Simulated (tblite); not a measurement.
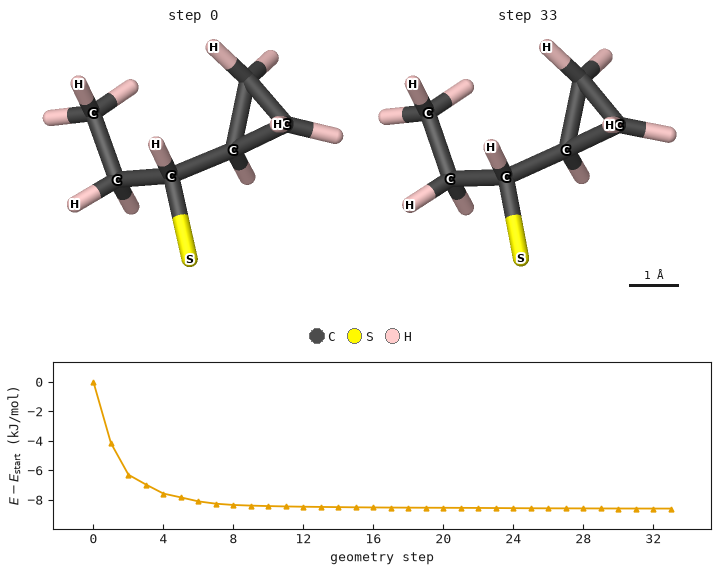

First and last geometry of a relaxation of C6H11S (charge −1), with the history of the run. A stick model, seen at a tilt.

These are results of tblite, GFN2-xTB geometry optimisation, gas phase, not measurements. 

Question: What do the curves and the structures tell?

Answer: It converged. After 33 geometry steps the energy has fallen by 8.59 kJ/mol. The largest moves after the best rigid fit, 0.062 Å, are those of S and H atoms. Largest moves by element: H 0.062 Å, S 0.062 Å, C 0.041 Å. Among the contacts that change: C–S 1.863 → 1.817 Å, C–C 1.512 → 1.495 Å, C–H 1.096 → 1.080 Å, C–C 1.539 → 1.526 Å. Among the angles between lasting bonds that change: S–C–C 105.7° → 109.8°, C–C–H 112.0° → 108.2°, S–C–H 111.6° → 108.0°. Cost: 0.15 s on 1 thread of Arm Neoverse V2 (shared host).
